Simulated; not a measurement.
## Nudged elastic band of C$_{2}$H$_{6}$OSSi (part 1 of 2)

C$_{2}$H$_{6}$OSSi, computed with RKS PBE-D4/def2-SVP.

It belongs to a series of runs on one base structure; here: band between the two ends. Figures and captions count atoms from 1; the log counts them from 0 in places.

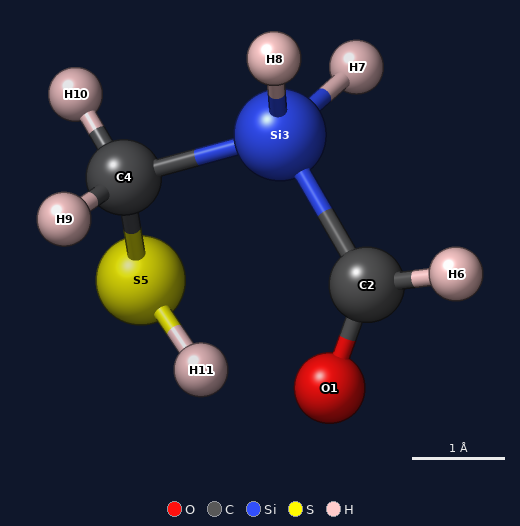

*The structure as given in the input (ball-and-stick view, seen at a tilt; atoms are numbered from 1 in the order of the input).*

Bond lengths as drawn: C–H 1.11 to 1.14 Å, C–O 1.22 Å, C–S 1.84 Å, C–Si 1.89 to 1.95 Å, H–S 1.37 Å and H–Si 1.50 to 1.51 Å.

## Key numbers

- outcome: converged
- highest image above the start: 3.526 eV
- highest image above the end: 1.168 eV
- hardware: 2 threads of Arm Neoverse V1, 24 GiB of memory available, shared host
- wall time: 4.3 min (CPU time 8.4 min)
- peak memory: 0.15 GiB

Whether the highest image is a saddle point, and of what order, was not checked.

## Input file
```yaml
crystal:
  periodic: [false, false, false]
  atoms:
    - { symbol: O, position_ang: [-1.794502, -0.403933, 1.175382] }
    - { symbol: C, position_ang: [-0.787462, 0.181762, 1.544311] }
    - { symbol: Si, position_ang: [0.757176, 0.504716, 0.399714] }
    - { symbol: C, position_ang: [0.318587, 0.005967, -1.370639] }
    - { symbol: S, position_ang: [-0.18122, -1.767325, -1.424316] }
    - { symbol: H, position_ang: [-0.741396, 0.588566, 2.606912] }
    - { symbol: H, position_ang: [1.916168, -0.289725, 0.936035] }
    - { symbol: H, position_ang: [1.072017, 1.975771, 0.548338] }
    - { symbol: H, position_ang: [-0.47007, 0.656464, -1.802849] }
    - { symbol: H, position_ang: [1.207092, 0.096697, -2.02815] }
    - { symbol: H, position_ang: [-1.230989, -1.60596, -0.564038] }
basis:
  gaussian: { orbitals: def2-SVP }
hamiltonian:
  xc: pbe
  dispersion: d4
neb:
  order_check: false
  images: 9
  f_tol: 0.05
  max_iterations: 60
  final_atoms:
    - { symbol: O, position_ang: [-1.38258998, -0.78648872, 1.31954277] }
    - { symbol: C, position_ang: [-0.65616835, 0.0973314, 1.75458825] }
    - { symbol: Si, position_ang: [0.77575778, 0.7961871, 0.62160928] }
    - { symbol: C, position_ang: [0.42496802, 0.27077407, -1.09438141] }
    - { symbol: S, position_ang: [-0.10035738, -1.31452281, -1.29428006] }
    - { symbol: H, position_ang: [-0.81263701, 0.47039301, 2.81992689] }
    - { symbol: H, position_ang: [2.02911588, 0.25070556, 1.27801685] }
    - { symbol: H, position_ang: [0.84047229, 2.29936334, 0.71378885] }
    - { symbol: H, position_ang: [0.18027051, 1.00643362, -1.87608247] }
    - { symbol: H, position_ang: [0.23783679, -1.70236788, -2.58941177] }
    - { symbol: H, position_ang: [-1.47126756, -1.44480868, -1.63261719] }
  initial_path:
    images:
      - { positions_ang: [[-1.794502, -0.403933, 1.175382], [-0.787462, 0.181762, 1.544311], [0.757176, 0.504716, 0.399714], [0.318587, 0.005967, -1.370639], [-0.18122, -1.767325, -1.424316], [-0.741396, 0.588566, 2.606912], [1.916168, -0.289725, 0.936035], [1.072017, 1.975771, 0.548338], [-0.47007, 0.656464, -1.802849], [1.207092, 0.096697, -2.02815], [-1.230989, -1.60596, -0.564038]] }
      - { positions_ang: [[-1.80688883, -0.32567503, 1.17070235], [-0.78984567, 0.18608099, 1.55981849], [0.72403476, 0.528973, 0.41318016], [0.32232151, 0.04889902, -1.35456994], [-0.14015527, -1.73182715, -1.43873362], [-0.70767306, 0.50055111, 2.62503984], [1.91182957, -0.24286607, 0.93713789], [1.05185233, 2.00063176, 0.55290115], [-0.50195373, 0.67191868, -1.76231636], [1.2202207, -0.07829588, -2.06848087], [-1.21834129, -1.61539043, -0.61397908]] }
      - { positions_ang: [[-1.81927566, -0.24741705, 1.1660227], [-0.79222934, 0.19039999, 1.57532598], [0.69089351, 0.55322999, 0.42664631], [0.32605601, 0.09183104, -1.33850089], [-0.09909055, -1.6963293, -1.45315124], [-0.67395013, 0.41253621, 2.64316769], [1.90749114, -0.19600713, 0.93824078], [1.03168766, 2.02549252, 0.55746429], [-0.53383747, 0.68737336, -1.72178372], [1.23334939, -0.25328876, -2.10881175], [-1.20569357, -1.62482087, -0.66392017]] }
      - { positions_ang: [[-1.83166249, -0.16915908, 1.16134305], [-0.79461301, 0.19471898, 1.59083347], [0.65775227, 0.57748699, 0.44011247], [0.32979052, 0.13476305, -1.32243183], [-0.05802582, -1.66083145, -1.46756886], [-0.64022719, 0.32452132, 2.66129553], [1.90315271, -0.1491482, 0.93934368], [1.01152299, 2.05035328, 0.56202744], [-0.5657212, 0.70282804, -1.68125108], [1.24647809, -0.42828163, -2.14914262], [-1.19304586, -1.6342513, -0.71386125]] }
      - { positions_ang: [[-1.84404932, -0.0909011, 1.1566634], [-0.79699668, 0.19903798, 1.60634097], [0.62461102, 0.60174398, 0.45357863], [0.33352503, 0.17769507, -1.30636278], [-0.01696109, -1.6253336, -1.48198648], [-0.60650425, 0.23650643, 2.67942338], [1.89881428, -0.10228927, 0.94044657], [0.99135832, 2.07521404, 0.56659058], [-0.59760494, 0.71828272, -1.64071844], [1.25960678, -0.60327451, -2.18947349], [-1.18039815, -1.64368174, -0.76380234]] }
      - { positions_ang: [[-1.85643615, -0.01264313, 1.15198375], [-0.79938035, 0.20335697, 1.62184846], [0.59146978, 0.62600098, 0.46704478], [0.33725954, 0.22062709, -1.29029372], [0.02410363, -1.58983574, -1.4964041], [-0.57278132, 0.14849153, 2.69755122], [1.89447585, -0.05543034, 0.94154946], [0.97119365, 2.10007479, 0.57115373], [-0.62948867, 0.7337374, -1.6001858], [1.27273548, -0.77826739, -2.22980436], [-1.16775043, -1.65311217, -0.81374342]] }
      - { positions_ang: [[-1.76166691, -0.16741224, 1.18549556], [-0.77073795, 0.18215186, 1.64839642], [0.62832738, 0.6600382, 0.49795768], [0.35480123, 0.23065649, -1.25111126], [-0.00078857, -1.53477316, -1.45597929], [-0.62075246, 0.21287183, 2.72202636], [1.92140385, 0.00579684, 1.00884294], [0.94504938, 2.1399325, 0.59968075], [-0.46753683, 0.78827664, -1.65536513], [1.06575574, -0.96308749, -2.30172585], [-1.22845386, -1.61145147, -0.97751817]] }
      - { positions_ang: [[-1.66689768, -0.32218136, 1.21900736], [-0.74209555, 0.16094674, 1.67494437], [0.66518498, 0.69407543, 0.52887058], [0.37234293, 0.24068588, -1.2119288], [-0.02568077, -1.47971057, -1.41555448], [-0.6687236, 0.27725212, 2.74650149], [1.94833186, 0.06702402, 1.07613641], [0.91890511, 2.17979021, 0.62820778], [-0.305585, 0.84281589, -1.71054447], [0.858776, -1.14790759, -2.37364733], [-1.28915729, -1.56979078, -1.14129293]] }
      - { positions_ang: [[-1.57212845, -0.47695048, 1.25251916], [-0.71345315, 0.13974163, 1.70149233], [0.70204258, 0.72811265, 0.55978348], [0.38988463, 0.25071528, -1.17274633], [-0.05057297, -1.42464798, -1.37512967], [-0.71669473, 0.34163242, 2.77097663], [1.97525987, 0.1282512, 1.14342989], [0.89276083, 2.21964792, 0.6567348], [-0.14363316, 0.89735513, -1.7657238], [0.65179627, -1.33272769, -2.44556881], [-1.34986071, -1.52813008, -1.30506768]] }
      - { positions_ang: [[-1.47735922, -0.6317196, 1.28603097], [-0.68481075, 0.11853652, 1.72804029], [0.73890018, 0.76214987, 0.59069638], [0.40742632, 0.26074467, -1.13356387], [-0.07546517, -1.3695854, -1.33470487], [-0.76466587, 0.40601271, 2.79545176], [2.00218787, 0.18947838, 1.21072337], [0.86661656, 2.25950563, 0.68526183], [0.01831868, 0.95189437, -1.82090314], [0.44481653, -1.51754779, -2.51749029], [-1.41056414, -1.48646938, -1.46884243]] }
      - { positions_ang: [[-1.38258998, -0.78648872, 1.31954277], [-0.65616835, 0.0973314, 1.75458825], [0.77575778, 0.7961871, 0.62160928], [0.42496802, 0.27077407, -1.09438141], [-0.10035738, -1.31452281, -1.29428006], [-0.81263701, 0.47039301, 2.81992689], [2.02911588, 0.25070556, 1.27801685], [0.84047229, 2.29936334, 0.71378885], [0.18027051, 1.00643362, -1.87608247], [0.23783679, -1.70236788, -2.58941177], [-1.47126756, -1.44480868, -1.63261719]] }
```

Launch command:
```bash
dft run input.yaml --threads 2 --pin off --max-ram 3072MiB --backend cpu --events-out ev --progress --plain --runs-dir out
```

## Output
```
Engine: dft, aarch64-unknown-linux-gnu
Functional definition: PBE
  parameter kappa = 0.804
  parameter beta = 0.06672455060314922
  exchange = pbe_x(kappa = kappa, mu = beta*pi^2/3)
  correlation = pbe_c(beta = beta)
1208 factors; their error is unknown
mean field evaluation 1: about -22900.6832 eV, gradient 5.7e1 eV
mean field evaluation 2: about -22877.1765 eV, gradient 1.1e2 eV
mean field evaluation 4: about -22908.0449 eV, gradient 1.0e1 eV
mean field evaluation 8: about -22908.2912 eV, gradient 2.4e-1 eV
mean field evaluation 16: about -22908.2161 eV, gradient 1.7e-4 eV
mean field -22908.21607837 eV, -841.8614131336 hartree, gradient 7.7e-5 eV, S^2 0.000000; 0 other end points of the search recorded, 0 dependent functions left out
the calculation of the forces begins
reference -22908.21611116 eV, -841.8614143385 hartree; 28, 28 occupied and 80, 80 virtual orbitals, 1208 factors
1208 factors; their error is unknown
mean field evaluation 32: about -22905.8514 eV, gradient 1.5e-2 eV
mean field -22905.85138367 eV, -841.7745122062 hartree, gradient 5.6e-5 eV, S^2 0.000000; 0 other end points of the search recorded, 0 dependent functions left out
[... from here on the field's lines of each further geometry are left out, up to the last ...]
NEB iter   1: max|band force component| = 7.841e0 eV/Å  barrier→ = 5.0284 eV  barrier← = 2.6708 eV  Δτ_max = 0.2000 Å  (316 SCF iters)
NEB iter   2: max|band force component| = 2.875e0 eV/Å  barrier→ = 3.8190 eV  barrier← = 1.4614 eV  Δτ_max = 0.2000 Å  (310 SCF iters)
NEB iter   3: max|band force component| = 5.388e0 eV/Å  barrier→ = 3.5627 eV  barrier← = 1.2051 eV  Δτ_max = 0.1019 Å  (300 SCF iters)
NEB iter   4: max|band force component| = 1.650e0 eV/Å  barrier→ = 3.5091 eV  barrier← = 1.1515 eV  Δτ_max = 0.2000 Å  (275 SCF iters)
NEB iter   5: max|band force component| = 1.418e0 eV/Å  barrier→ = 3.5917 eV  barrier← = 1.2341 eV  Δτ_max = 0.1994 Å  (296 SCF iters)
NEB iter   6: max|band force component| = 1.306e0 eV/Å  barrier→ = 3.4113 eV  barrier← = 1.0536 eV  Δτ_max = 0.0939 Å  (276 SCF iters)
NEB iter   7: max|band force component| = 5.928e-1 eV/Å  barrier→ = 3.4197 eV  barrier← = 1.0620 eV  Δτ_max = 0.0622 Å  (266 SCF iters)
NEB iter   8: max|band force component| = 5.832e-1 eV/Å  barrier→ = 3.5058 eV  barrier← = 1.1482 eV  CI = image 7  Δτ_max = 0.1595 Å  (266 SCF iters)
NEB iter   9: max|band force component| = 7.690e-1 eV/Å  barrier→ = 3.5427 eV  barrier← = 1.1851 eV  CI = image 7  Δτ_max = 0.0801 Å  (292 SCF iters)
NEB iter  10: max|band force component| = 5.175e-1 eV/Å  barrier→ = 3.5294 eV  barrier← = 1.1717 eV  CI = image 7  Δτ_max = 0.0715 Å  (269 SCF iters)
NEB iter  11: max|band force component| = 2.670e-1 eV/Å  barrier→ = 3.5274 eV  barrier← = 1.1698 eV  CI = image 7  Δτ_max = 0.0228 Å  (268 SCF iters)
NEB iter  12: max|band force component| = 1.198e-1 eV/Å  barrier→ = 3.5266 eV  barrier← = 1.1690 eV  CI = image 7  Δτ_max = 0.0113 Å  (273 SCF iters)
NEB iter  13: max|band force component| = 8.822e-2 eV/Å  barrier→ = 3.5262 eV  barrier← = 1.1685 eV  CI = image 7  Δτ_max = 0.0098 Å  (266 SCF iters)
the calculation of the forces begins
reference -22905.74624588 eV, -841.7706484638 hartree; 28, 28 occupied and 80, 80 virtual orbitals, 1208 factors
1208 factors; their error is unknown
mean field evaluation 1216: about -22902.7752 eV, gradient 2.6e1 eV
mean field -22904.68093982 eV, -841.7314991881 hartree, gradient 1.2e-5 eV, S^2 0.000000; 1 other end points of the search recorded, 0 dependent functions left out
the calculation of the forces begins
reference -22904.68097457 eV, -841.7315004649 hartree; 28, 28 occupied and 80, 80 virtual orbitals, 1208 factors
NEB iter  14: max|band force component| = 3.118e-2 eV/Å  barrier→ = 3.5258 eV  barrier← = 1.1682 eV  CI = image 7  Δτ_max = 0.0000 Å  (521 SCF iters)
```

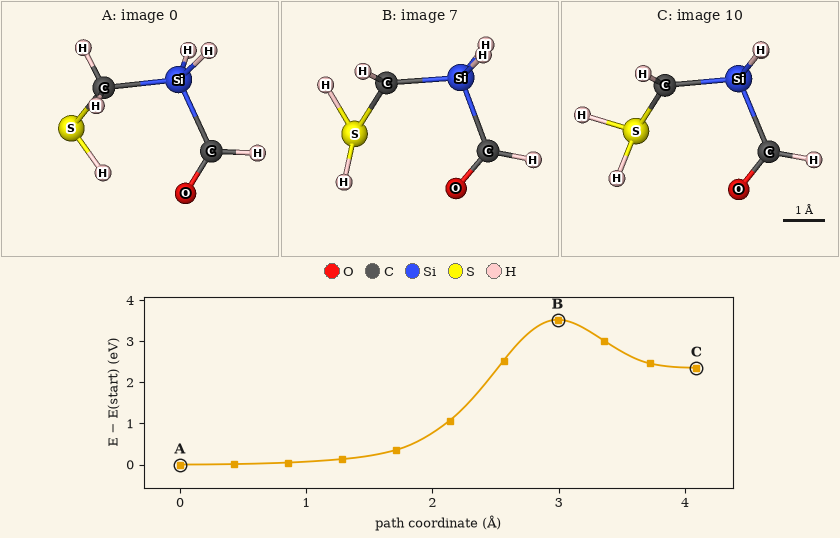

*Images of the last band (counted from 0; ball-and-stick, seen at a tilt) above the energy along the path; the line is a cubic interpolation that uses the forces.*

The highest image is number 7, 3.526 eV above the start and 1.168 eV above the end (the climbing image); the end lies 2.358 eV above the start. The path is 4.09 Å long. The band converged in 14 iterations.
